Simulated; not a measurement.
# Mo2S4 sheet: levels of theory, part 2 of 2

Aim: for Mo2S4 sheet, compare levels of theory.

unnamed code; DFT LDA, spin-orbit coupling, plane waves, PAW, and further levels as typed in the inputs. Earlier steps stand in the parts before.

**4. Single point: HSE06 with spin-orbit coupling, mesh 6×6×1**

input.yaml reads:

```yaml
crystal:
  lattice:
    - [3.16, 0.0, 0.0]
    - [-1.58, 2.736640276, 0.0]
    - [0.0, 0.0, 27.28]
  atoms:
    - { symbol: S, position: [0.6666666667, 0.3333333333, 0.3299120235] }
    - { symbol: Mo, position: [0.3333333333, 0.6666666667, 0.3872800587] }
    - { symbol: S, position: [0.6666666667, 0.3333333333, 0.4446480938] }
    - { symbol: S, position: [0.3333333333, 0.6666666667, 0.5553519062] }
    - { symbol: Mo, position: [0.6666666667, 0.3333333333, 0.6127199413] }
    - { symbol: S, position: [0.3333333333, 0.6666666667, 0.6700879765] }
  periodic: [true, true, false]
scf:
  occupations: { method: gaussian, width: 0.01 }
  n_extra_bands: 8
output:
  eigenvalues: true
  eigenstates:
    kpoints:
      - [0.0, 0.0, 0.0]
      - [0.016667, 0.016667, 0.0]
      - [0.033333, 0.033333, 0.0]
      - [0.05, 0.05, 0.0]
      - [0.066667, 0.066667, 0.0]
      - [0.1, 0.1, 0.0]
      - [0.133333, 0.133333, 0.0]
      - [0.166667, 0.166667, 0.0]
      - [0.2, 0.2, 0.0]
      - [0.233333, 0.233333, 0.0]
      - [0.25, 0.25, 0.0]
      - [0.266667, 0.266667, 0.0]
      - [0.283333, 0.283333, 0.0]
      - [0.3, 0.3, 0.0]
      - [0.316667, 0.316667, 0.0]
      - [0.333333, 0.333333, 0.0]
      - [0.35, 0.35, 0.0]
      - [0.366667, 0.366667, 0.0]
      - [0.383333, 0.383333, 0.0]
      - [0.4, 0.4, 0.0]
      - [0.025, 0.0, 0.0]
      - [0.05, 0.0, 0.0]
      - [0.075, 0.0, 0.0]
      - [0.1, 0.0, 0.0]
      - [0.5, 0.0, 0.0]
    top_band: c8
    e_range: [-2.5, 3]
kpoints:
  mp_grid: { grid: [6, 6, 1] }
hamiltonian:
  xc: hse06
  pseudopotentials: { kind: paw_fr }
magnetization:
  noncollinear: true
  spin_orbit: true
```

On the command line:

```sh
$ dft run input.yaml --threads 4 --pin off --max-ram 14336MiB --backend cpu --events-out ev --progress --plain --runs-dir out
```

Log, cut to the lines that bear on the results:

```text
Warning: crystal.periodic: the lattice vector that does not repeat stood 0.000° off the slab's normal, 27.280 Å along it as the deck builds it. The run solves the slab on a vector along the normal, 42.360 Å long, with every atom where it was (on the deck's vector they left 18.00 Å outside [...]
Warning: RAYON_NUM_THREADS=4 ignored (pool sized by the plan → 4); use --threads N
[...]
scf.n_extra_bands = 8 over 52 filled bands (N_el = 52.0): the run solves 60 bands
[...]
Pseudopotentials: kind: paw_fr
Pseudopotential: S, paw_fr, valence charge 6, recommended cutoff 420 eV (normal), S.paw#standard-fr
Pseudopotential: Mo, paw_fr, valence charge 14, recommended cutoff 420 eV (normal), Mo.paw#standard-fr
Functional definition: HSE06
[...]
non-collinear run that drives no moment, with spin-orbit: no starting moment large enough to seed its density (crystal.atoms[].spin), no starting occupations that ask for one, no magnetisation constraint and no magnetic field, so the semilocal B_xc is pinned to zero
Crystal: 6 atoms, lattice volume = 366.320 Å³
[...]
hybrid outer 2: dexx = +1.566e-5 eV, tail = 1.53e-7 eV, Δε = 4.83e-3 eV (about 2.16e-4 eV left of the loop's levels)
NSCF: frozen V_eff on 25 k-points
hybrid SCF converged: 2 outer / 11 inner (+8 warm-up), last move |dexx| = 1.57e-5 eV, tail = 1.53e-7 eV
Magnetization: |M| = 0.0000 μB,  M = (+0.0000, +0.0000, +0.0000) μB
Absolute magnetization: 0.0000 μB (∫|m|)
  site 0: m = (+0.0000, +0.0000, +0.0000) μB, |m| = 0.0000 μB  (R = 0.99 Å)
  site 1: m = (+0.0000, +0.0000, +0.0000) μB, |m| = 0.0000 μB  (R = 0.99 Å)
  site 2: m = (+0.0000, +0.0000, +0.0000) μB, |m| = 0.0000 μB  (R = 0.99 Å)
  site 3: m = (+0.0000, +0.0000, +0.0000) μB, |m| = 0.0000 μB  (R = 0.99 Å)
  site 4: m = (+0.0000, +0.0000, +0.0000) μB, |m| = 0.0000 μB  (R = 0.99 Å)
  site 5: m = (+0.0000, +0.0000, +0.0000) μB, |m| = 0.0000 μB  (R = 0.99 Å)
Free energy (F): -13529.442763 eV
Frozen-core exchange: fock
[...]
E sigma→0 (E₀):  -13529.442763 eV
Fermi energy:    -5.034109 eV
[...]
--- Band table (eV; the first three rows and the last of 7) ---
[...]
  the weakly bound empty levels are not read free of the cell's end (exact_exchange)
```

It took 19 min on 4 threads of AMD EPYC 9R45 (Zen 5), shared host; peak memory 13 GiB.

**5. Single point: HSE06, no spin**

input.yaml: that of step 4 with these lines changed.

```diff
@@ -47,2 +47,6 @@
     e_range: [-2.5, 3]
+  write_density: true
+  write_potential: true
+  elf: true
+  volumetric_format: npy
 kpoints:
@@ -51,5 +55 @@
   xc: hse06
-  pseudopotentials: { kind: paw_fr }
-magnetization:
-  noncollinear: true
-  spin_orbit: true
```

On the command line:

```sh
$ dft run input.yaml --threads 4 --pin off --max-ram 14336MiB --backend cpu --events-out ev --progress --plain --runs-dir out
```

Log:

```text
Warning: crystal.periodic: the lattice vector that does not repeat stood 0.000° off the slab's normal, 27.280 Å along it as the deck builds it. The run solves the slab on a vector along the normal, 42.360 Å long, with every atom where it was (on the deck's vector they left 18.00 Å outside them, and the widest stretch free of ions among them is 3.02 Å). A fractional position that the run reports is one of the run's cell, which starts as this one, and not of the deck's: it goes into a deck with that cell's vectors. The slab on that cell runs as it stands in a deck that lists each atom with its symbol and moment, types crystal.periodic and leaves out crystal.checkpoint, crystal.saddle_side, crystal.structure_sha256, crystal.space_group, crystal.setting, crystal.reduce_to_primitive, crystal.supercell, crystal.defects and each atom's wyckoff. Where those keys changed the vectors of the plane, lay the indices of each lattice_plane and lattice_line anew on these rows. Along the normal they count this vector already. An outside_sphere can name other atoms there (type this run's as sites). In the order of the run's atom list the slab is: crystal.lattice: [[3.16, 0.0, 0.0], [-1.58, 2.736640276, 0.0], [0.0, -0.0, 42.35999999568]]; position: [0.6666666666999999, 0.33333333330000003, 0.21246458928229103]; position: [0.3333333333, 0.6666666667, 0.24940982064243275]; position: [0.6666666666999999, 0.33333333330000003, 0.2863550519381741]; position: [0.3333333333, 0.6666666667, 0.3576487252757565]; position: [0.6666666666999999, 0.33333333330000003, 0.3945939565714978]; position: [0.3333333333, 0.6666666667, 0.4315391879316396];
Warning: RAYON_NUM_THREADS=4 ignored (pool sized by the plan → 4); use --threads N
crystal.periodic: the lattice vector that does not repeat stood 0.000° off the slab's normal, 27.280 Å along it as the deck builds it. The run solves the slab on a vector along the normal, 42.360 Å long, with every atom where it was (on the deck's vector they left 18.00 Å outside them, and the widest stretch free of ions among them is 3.02 Å). A fractional position that the run reports is one of the run's cell, which starts as this one, and not of the deck's: it goes into a deck with that cell's vectors. The slab on that cell runs as it stands in a deck that lists each atom with its symbol and moment, types crystal.periodic and leaves out crystal.checkpoint, crystal.saddle_side, crystal.structure_sha256, crystal.space_group, crystal.setting, crystal.reduce_to_primitive, crystal.supercell, crystal.defects and each atom's wyckoff. Where those keys changed the vectors of the plane, lay the indices of each lattice_plane and lattice_line anew on these rows. Along the normal they count this vector already. An outside_sphere can name other atoms there (type this run's as sites). In the order of the run's atom list the slab is: crystal.lattice: [[3.16, 0.0, 0.0], [-1.58, 2.736640276, 0.0], [0.0, -0.0, 42.35999999568]]; position: [0.6666666666999999, 0.33333333330000003, 0.21246458928229103]; position: [0.3333333333, 0.6666666667, 0.24940982064243275]; position: [0.6666666666999999, 0.33333333330000003, 0.2863550519381741]; position: [0.3333333333, 0.6666666667, 0.3576487252757565]; position: [0.6666666666999999, 0.33333333330000003, 0.3945939565714978]; position: [0.3333333333, 0.6666666667, 0.4315391879316396];
scf.n_extra_bands = 8 over 26 filled bands (N_el = 52.0): the run solves 34 bands
Engine: dft, x86_64-unknown-linux-gnu
Pseudopotentials: kind: paw
Pseudopotential: S, paw, valence charge 6, recommended cutoff 420 eV (normal), S.paw
Pseudopotential: Mo, paw, valence charge 14, recommended cutoff 420 eV (normal), Mo.paw
Functional definition: HSE06
  parameter a = 0.25
  parameter omega = 0.11/bohr
  exchange = pbe_x - a*pbe_x_sr(omega) + a*exact_x_sr(omega)
  correlation = pbe_c
Crystal: 6 atoms, lattice volume = 366.320 Å³
Basis set: ecut = 420 eV, 7077 PW (Γ)
Bands: 34, of which v1, the nominal top of the filled ones, is band 26 counted from 1 (25 counted from 0)
Symmetry: 12 space group operations
Space group: P-3m1 (ITA 164), of the structure as read, at distance tolerance 7.2e-5 Å
k-points: 7 of 36
Non-local potential: S, projectors of the file, l = 0: 2, l = 1: 2, l = 2: 2
Non-local potential: Mo, projectors of the file, l = 0: 3, l = 1: 2, l = 2: 2, l = 3: 1
PAW form: soft (Blöchl's): semilocal exchange-correlation on the pseudo side does not see the compensation charge
PAW frozen core: S, regenerated for the run's functional, and the local potential with it (the file was generated under x = pbe(κ = 0.804, μ = 0.2195149727645171), c = pbe(β = 0.06672455060314922))
PAW frozen core: Mo, regenerated for the run's functional, and the local potential with it (the file was generated under x = pbe(κ = 0.804, μ = 0.2195149727645171), c = pbe(β = 0.06672455060314922))
PAW one-centre angular grid: S, 110 points (default); XC on 64 Gauss nodes
PAW one-centre angular grid: Mo, 590 points (default); XC on 64 Gauss nodes
Initial density: superposition of atomic densities (neutral atoms: chi_scale 0, normalization atom), corrected by the library's trained network
Initial wavefunctions: pseudopotential atomic-orbital guess
Functional: x = pbe(κ = 0.804, μ = 0.2195149727645171), c = pbe(β = 0.06672455060314922), warm-up for x = pbe(κ = 0.804, μ = 0.2195149727645171) + 0.25 (exact − pbe) at short range (hse, ω = 0.20786987370883472 Å⁻¹), c = pbe(β = 0.06672455060314922); HSE06 as pw.x's `hse` composes it (authors' and Libxc's form: `xc: wpbeh`)
SCF iter   1: F=—  HF=-13525.557756 eV  |F-HF|=—  |Δ(HF+E_count)|=         —  Δρ=3.23e-3  dr2=8.04e-2  ethr=1.77e-3  ⟨swp⟩=6.6  Hψ=1141  notcnv=0
preconditioner: auto → none  [insulator: Δε(μ)=1.256 eV  Ē_g=8.132 eV  σ=0.010 eV  W_gap=1.00  n_scr=26 (ndim 8)  ℏωp=11.6 eV  f_vac=0.694  D(μ)=0.00/eV (n_scr^D=0)]
SCF iter   2: F=—  HF=-13525.696801 eV  |F-HF|=—  |Δ(HF+E_count)|=   1.39e-1  Δρ=5.77e-3  dr2=1.51e0  ethr=1.55e-4  ⟨swp⟩=5.6  Hψ=788  notcnv=0
iter 3 solved again at ethr=1.43e-5 eV; its pass at ethr=1.55e-4 eV (dr2=7.46e-3 eV) is discarded
SCF iter   3: F=—  HF=-13525.566114 eV  |F-HF|=—  |Δ(HF+E_count)|=   1.31e-1  Δρ=1.45e-3  dr2=7.51e-3  ethr=1.43e-5  ⟨swp⟩=2.9  Hψ=1176  notcnv=0
SCF iter   4: F=—  HF=-13525.570115 eV  |F-HF|=—  |Δ(HF+E_count)|=   4.00e-3  Δρ=7.60e-4  dr2=4.72e-3  ethr=1.43e-5  ⟨swp⟩=3.7  Hψ=565  notcnv=0
SCF iter   5: F=—  HF=-13525.569737 eV  |F-HF|=—  |Δ(HF+E_count)|=   3.79e-4  Δρ=3.15e-4  dr2=1.24e-3  ethr=9.08e-6  ⟨swp⟩=3.4  Hψ=564  notcnv=0
SCF iter   6: F=-13525.569479 eV  HF=-13525.569602 eV  |F-HF|=1.23e-4  |Δ(HF+E_count)|=   1.35e-4  Δρ=1.16e-4  dr2=1.46e-4  ethr=2.38e-6  ⟨swp⟩=2.0  Hψ=457  notcnv=0
SCF 1 stopped early in 6 iterations: F = -13525.569479 eV  dr2 = 1.46e-4
Initial density: handed on by an earlier stage of this run
Initial wavefunctions: those handed on with the density
Functional: x = pbe(κ = 0.804, μ = 0.2195149727645171) + 0.25 (exact − pbe) at short range (hse, ω = 0.20786987370883472 Å⁻¹), c = pbe(β = 0.06672455060314922); HSE06 as pw.x's `hse` composes it (authors' and Libxc's form: `xc: wpbeh`)
Exchange kernel: α = 0.2500, screened, ω = 0.2079 Å⁻¹, Wigner–Seitz truncation, v(0) = 1044.3111 eV·Å³, q-mesh 6×6×1, nearest image of the exchange supercell L = 18.96 Å, pair-density grid 20×20×288, without the augmentation charges, whose exchange is taken in its separable form by FFT convolution over the k-point mesh (the finest that the files' search goes to), smooth part of the exact exchange by density-matrix convolution
Frozen-core exchange: fock
SCF iter   1: F=—  HF=-13531.659453 eV  |F-HF|=—  |Δ(HF+E_count)|=         —  Δρ=6.52e-3  dr2=3.25e-1  ethr=2.82e-6  ⟨swp⟩=7.7  Hψ=1149  notcnv=0
preconditioner: auto → none  [insulator: Δε(μ)=1.847 eV  Ē_g=9.640 eV  σ=0.010 eV  W_gap=1.00  n_scr=26 (ndim 8)  ℏωp=11.6 eV  f_vac=0.695  D(μ)=0.00/eV (n_scr^D=0)]
SCF iter   2: F=—  HF=-13531.744251 eV  |F-HF|=—  |Δ(HF+E_count)|=   8.48e-2  Δρ=8.79e-3  dr2=9.38e-1  ethr=2.82e-6  ⟨swp⟩=6.0  Hψ=1075  notcnv=0  recentre
SCF iter   3: F=—  HF=-13531.606752 eV  |F-HF|=—  |Δ(HF+E_count)|=   1.37e-1  Δρ=2.74e-3  dr2=5.60e-2  ethr=2.82e-6  ⟨swp⟩=6.1  Hψ=1038  notcnv=0
SCF iter   4: F=—  HF=-13531.596043 eV  |F-HF|=—  |Δ(HF+E_count)|=   1.07e-2  Δρ=5.42e-4  dr2=2.99e-3  ethr=2.82e-6  ⟨swp⟩=4.6  Hψ=814  notcnv=0
SCF iter   5: F=—  HF=-13531.610902 eV  |F-HF|=—  |Δ(HF+E_count)|=   1.49e-2  Δρ=7.14e-4  dr2=2.37e-3  ethr=2.31e-6  ⟨swp⟩=4.0  Hψ=752  notcnv=0
SCF iter   6: F=—  HF=-13531.610323 eV  |F-HF|=—  |Δ(HF+E_count)|=   5.79e-4  Δρ=1.19e-4  dr2=7.20e-5  ethr=2.31e-6  ⟨swp⟩=3.0  Hψ=540  notcnv=0
SCF iter   7: F=—  HF=-13531.610677 eV  |F-HF|=—  |Δ(HF+E_count)|=   3.54e-4  Δρ=9.72e-5  dr2=3.01e-5  ethr=5.51e-8  ⟨swp⟩=4.0  Hψ=699  notcnv=0
SCF iter   8: F=-13531.610668 eV  HF=-13531.610668 eV  |F-HF|=5.92e-7  |Δ(HF+E_count)|=   8.95e-6  Δρ=1.42e-5  dr2=2.26e-6  ethr=5.50e-8  ⟨swp⟩=3.0  Hψ=442  notcnv=0
SCF 2 stopped early in 8 iterations: F = -13531.610668 eV  dr2 = 2.26e-6
hybrid outer 1: dexx = +1.727e-2 eV, tail = 2.61e-5 eV
Exchange kernel: α = 0.2500, screened, ω = 0.2079 Å⁻¹, Wigner–Seitz truncation, v(0) = 1044.3111 eV·Å³, q-mesh 6×6×1, nearest image of the exchange supercell L = 18.96 Å, pair-density grid 20×20×288, without the augmentation charges, whose exchange is taken in its separable form by FFT convolution over the k-point mesh (the finest that the files' search goes to), smooth part of the exact exchange by density-matrix convolution
Frozen-core exchange: fock
SCF iter   1: F=—  HF=-13531.610589 eV  |F-HF|=—  |Δ(HF+E_count)|=         —  Δρ=2.36e-5  dr2=7.46e-7  ethr=2.51e-7  ⟨swp⟩=3.3  Hψ=576  notcnv=0
preconditioner: auto → none  [insulator: Δε(μ)=1.800 eV  Ē_g=9.541 eV  σ=0.010 eV  W_gap=1.00  n_scr=26 (ndim 8)  ℏωp=11.6 eV  f_vac=0.695  D(μ)=0.00/eV (n_scr^D=0)]
iter 2 solved again at ethr=1.18e-10 eV; its pass at ethr=1.34e-9 eV (dr2=6.14e-8 eV) is discarded
SCF iter   2: F=—  HF=-13531.610589 eV  |F-HF|=—  |Δ(HF+E_count)|=   5.84e-8  Δρ=9.04e-6  dr2=1.11e-7  ethr=1.18e-10  ⟨swp⟩=2.9  Hψ=1037  notcnv=0
SCF iter   3: F=-13531.610589 eV  HF=-13531.610589 eV  |F-HF|=9.78e-9  |Δ(HF+E_count)|=   1.64e-8  Δρ=1.74e-6  dr2=5.73e-8  ethr=1.18e-10  ⟨swp⟩=3.0  Hψ=458  notcnv=0
SCF 3 converged in 3 iterations: F = -13531.610589 eV  dr2 = 5.73e-8
hybrid outer 2: dexx = +4.569e-7 eV, tail = 1.29e-7 eV, Δε = 9.56e-4 eV (about 7.01e-5 eV left of the loop's levels)
NSCF: frozen V_eff on 25 k-points
WARN: The output density's exchange-correlation potential varies sharply where the density is thin. Do not read a vacuum level from v_tot or v_xc, or from such a field of the output density. On a cell that repeats whose density bears no net charge and no dipole along the vacuum's axis use v_es (v_loc + v_h of the components); under efield.dipole_correction with no amplitude use v_es + v_field, which holds any external_charges[].barrier, or the levels of the report's work_function block, which leave it out; under a non-zero efield.amplitude the vacuum is tilted and has no level; on a cell that repeats and bears such a dipole with no correction it is tilted too, and efield.dipole_correction with no amplitude gives each side of its ramp a level where efield: is served; in a cell that repeats whose density bears a net charge (total_charge, or a fill off its count) it is curved and has none; of a slab under crystal.periodic whose density bears no net charge use v_es, which has a level on each side, short of where the two are joined; of another it falls or rises all the way out and has none; of a slab beside external_charges read slab_vacuum_level instead, which it has where they leave it neutral. The grid or the basis barely resolves most such structure, and the values can differ between equally converged runs; as a rule a tighter scf.convergence.dr2_threshold does not remove it. Where the density itself ripples (under the LDA too) a higher basis.ecutwfc lessens it. The files hold the spikes' plane waves up to the density's cutoff. Files: v_tot_of_output_density and the like, and their columns of v_z.tsv (output.write_potential); v_xc_of_output_density and the like, and their columns of v_comp_z.tsv (output.write_potential_components). Measured: with its Gaussian average of σ = 0.25 Å subtracted twice, the exchange-correlation potential is over 0.1 eV at 754 of the grid points where the equally averaged density (valence and model cores) is under 1e-3 e/Å³, and 0.626 eV at the most among them, at an averaged density of 3.2e-4 e/Å³. The input density's (outcome.potential() and, of a run that writes arrays, v_tot and v_xc) is over 0.1 eV, so measured, at 754 points of its own thin density, 0.626 eV at the most. See output.write_potential in the manual, Limitations
hybrid SCF converged: 2 outer / 11 inner (+6 warm-up), last move |dexx| = 4.57e-7 eV, tail = 1.29e-7 eV
Stability not checked: this state was not tested for a lower state beside it, because the functional holds exact exchange (a hybrid, or Hartree-Fock), whose exchange loop this test does not read (fock_operator; see scf.lower_state_search)
Free energy (F): -13531.610589 eV
Frozen-core exchange: fock
Harris-Foulkes:  -13531.610589 eV  (|F-HF|=9.78e-9)
Internal energy: -13531.610589 eV  (E = F + TS)
E sigma→0 (E₀):  -13531.610589 eV
Fermi energy:    -5.031719 eV
--- Per-component energies (eV) ---
  E_band       = -1245.817709
  E_kinetic    = 1307.957192
  E_local      = -195942.335840  (includes V_loc(G=0)·N_el)
  E_nonlocal   = 393.984470
  E_hartree    = 97095.404331
  E_xc         = -607.093993
  E_vxc        = -646.443199  (∫ρ·V_xc dr)
  E_exx        = -128.830796  (= α·E_x^exact, valence–valence)
  E_paw        = -8827.768056  (= ΣΔE_a)
  E_vpaw       = -292.156063  (= ΣTr[D̂ρ^β])
  E_aug_tail   = 0.000079  (compensation charges beyond the density's cutoff)
  E_ewald      = 93178.323908
  E_core_change = -1.251883  (= ΣΔE_core)
  E_smearing   = -0.000000  (= −TS)
  E_closure    = 0.000000  (closes the sum)
  Σ components = -13531.610589   (vs F -13531.610589, Δ=3.64e-12)
--- Band table (eV; the first three rows and the last of 7) ---
  k-point 0: bands = ["-71.2162", "-71.2162", "-43.9623", "-43.9622", "-43.6856", "-43.6856", "-43.6856", "-43.6856", "-22.2338", "-22.0766", "-20.8126", "-20.5653", "-13.1438", "-12.5561", "-9.3754", "-9.3754", "-9.3669", "-9.3669", "-9.1102", "-8.0387", "-8.0387", "-8.0109", "-8.0109", "-7.9430", "-6.6696", "-5.9319", "-2.8253", "-2.8253", "-2.8025", "-2.8025", "-2.6212", "-2.6212", "-2.5249", "-2.5249"]
  k-point 1: bands = ["-71.2039", "-71.2039", "-43.9382", "-43.9381", "-43.8094", "-43.8094", "-43.7138", "-43.7138", "-21.7826", "-21.6289", "-20.6134", "-20.3959", "-12.6632", "-12.0916", "-10.2590", "-10.2172", "-9.9748", "-9.4752", "-8.9139", "-8.8917", "-8.6773", "-8.6427", "-7.8955", "-7.4746", "-6.8739", "-6.5921", "-3.4733", "-3.2238", "-3.0906", "-3.0276", "-2.9608", "-2.8088", "-2.1707", "-2.0952"]
  k-point 2: bands = ["-71.1791", "-71.1791", "-44.0504", "-44.0503", "-43.8893", "-43.8892", "-43.7696", "-43.7696", "-20.7219", "-20.5956", "-20.1500", "-20.0166", "-12.5027", "-12.2672", "-11.3811", "-11.1169", "-10.9424", "-10.6347", "-9.6144", "-9.5701", "-8.5043", "-8.2125", "-7.9797", "-7.9136", "-7.5948", "-7.4624", "-3.5274", "-3.5067", "-3.4175", "-3.1546", "-2.2519", "-1.8079", "-1.4062", "-1.2159"]
  k-point 6: bands = ["-71.1606", "-71.1606", "-44.0390", "-44.0390", "-44.0028", "-44.0027", "-43.8526", "-43.8526", "-19.6946", "-19.6946", "-19.6538", "-19.6538", "-12.5776", "-12.4849", "-11.7117", "-11.7117", "-11.0683", "-10.9280", "-10.5332", "-10.5332", "-9.7288", "-9.7288", "-8.9086", "-8.9086", "-6.4130", "-6.3225", "-4.1319", "-4.1319", "-2.8457", "-2.2594", "-1.9863", "-1.9863", "-0.4038", "-0.4038"]
  the weakly bound empty levels are not read free of the cell's end (exact_exchange)
```

Run time: 4.6 min. Hardware: 4 threads of AMD EPYC 9R45 (Zen 5), shared host; peak memory 5.3 GiB.

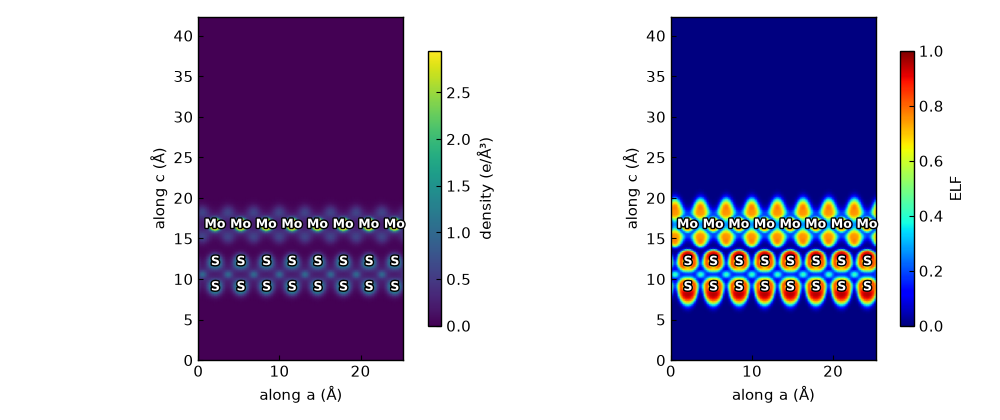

Density (left) and ELF (right) in a lattice plane of the grid's cell (edges 3.16 and 42.36 Å, at 0.333 of the third edge), which holds S and Mo. Only atoms in the plane are labelled; the density scale stops at 2.95 e/Å³. Both are smooth fields of the valence electrons: close to the nuclei they are not physical.

Outside the cores ELF peaks at 0.96 beside S, off the lines to its neighbours, 0.9 Å from S; 0.87 on the S–Mo line, 0.8 Å from S; 0.49 between the atoms, 1.8 Å from Mo.

**6. Summary of results**

The summary covers parts 1 to 2.

| step | level | k mesh | energy (eV) | gap on the mesh (eV) | time |
| --- | --- | --- | --- | --- | --- |
| 2 | LDA with spin-orbit coupling | 12×12×1 | -13171.887 | 1.21 | 31 s |
| 3 | r2SCAN with spin-orbit coupling | 12×12×1 | -13551.600 | 1.37 | 48 s |
| 4 | HSE06 with spin-orbit coupling | 6×6×1 | -13529.443 | 1.78 | 19 min |
| 5 | HSE06 | 6×6×1 | -13531.611 | 1.80 | 4.6 min |

Totals of different systems or levels have different zeros; only balanced differences at one level mean anything.

**Reading.** The rows set the runs side by side; convergence of the settings was not tested in this session.
